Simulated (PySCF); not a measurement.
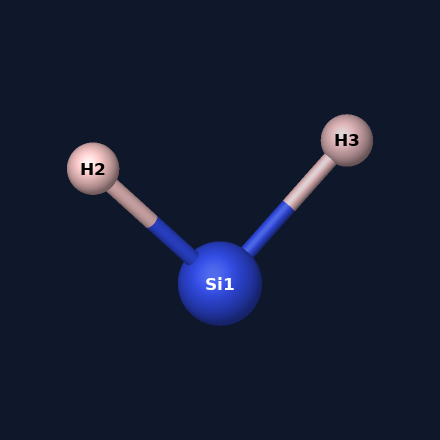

The geometry was computed by an optimisation with PBE0-D3(BJ)/def2-SVP. No frequency run is at hand to confirm it as a minimum. Method: delta-SCF UKS SCAN, pcX-2 on the ionised atom (unc-x2c-TZVPall on a metal), pcseg-1 elsewhere, spin-free X2C (PySCF 2.14.0).

Give the core-electron binding energies (to vacuum; p and d levels without spin–orbit splitting) of Si1 1s, Si1 2p.

```tsv
atom	level	binding energy (eV)
Si1	1s	1848.1
Si1	2p	108.4
```

Time and hardware: the PySCF run behind this (3 atoms in its input) took 1.5 s on one thread (processor not recorded).
